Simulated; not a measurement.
# AgIrSe2: the cost of one run

Program: an electronic-structure code. Level of theory: DFT PBE+U (U_eff = 4 eV on Ir d), plane waves, PAW, no spin–orbit coupling unless a run says so. These are calculated values, not measurements.

1 further run of the same task is left out (it didn't finish).

**1. The structure to begin with**

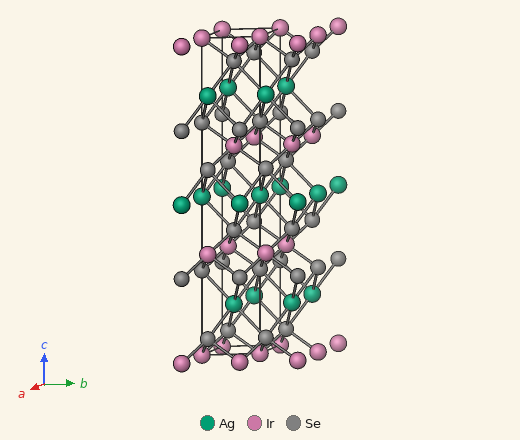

Start, viewed slightly off an axis; silver teal, iridium pink, selenium grey. 2×2×1 cells are drawn. Atoms on the faces are drawn again on the opposite ones. The cell drawn here is the conventional one.

Structure file:

```xyz
4
Lattice="1.9687 1.1366 7.1470 -1.9687 1.1366 7.1470 0.0000 -2.2732 7.1470" Properties=species:S:1:pos:R:3 pbc="T T T"
Ag    0.0000    0.0000   10.7205
Ir    0.0000    0.0000    0.0000
Se    0.0000    0.0000    5.7183
Se    0.0000    0.0000   15.7227
```

Magnetic order typed: ferromagnetic.

**2. From atoms, symmetry kept, no search**

Input file input.yaml:

```yaml
crystal:
  lattice:
    - [1.96865963, 1.13660616, 7.14698568]
    - [-1.96865963, 1.13660616, 7.14698568]
    - [0.0, -2.27321233, 7.14698568]
  atoms:
    - { symbol: Ag, position: [0.5, 0.5, 0.5] }
    - { symbol: Ir, position: [0.0, 0.0, 0.0], spin: 4.0 }
    - { symbol: Se, position: [0.2667, 0.2667, 0.2667] }
    - { symbol: Se, position: [0.7333, 0.7333, 0.7333] }
basis:
  ecutwfc: 420
  ecutrho_ratio: 4
kpoints:
  mp_grid: { grid: [6, 6, 6] }
hamiltonian:
  xc: pbe
  hubbard: { sites: [{ site: 1, l: d, u_eff: 4.0 }] }
scf:
  occupations: { method: gaussian, width: 0.05 }
  lower_state_search: "off"
  max_iter: 150
output:
  forces: true
  stress: true
  eigenvalues: true
  populations: true
  hubbard: { sites: [{ site: 1, l: d }] }
magnetization:
  spin_polarized: true
```

The run is started by

```sh
> dft run input.yaml --threads 2 --pin off --max-ram 3072MiB --backend cpu --events-out ev --progress --plain --runs-dir out
```

Q: Estimate wall time and peak memory on 2 threads of Arm Neoverse N1, shared host.

About 31 s, with a peak of 0.61 GiB.
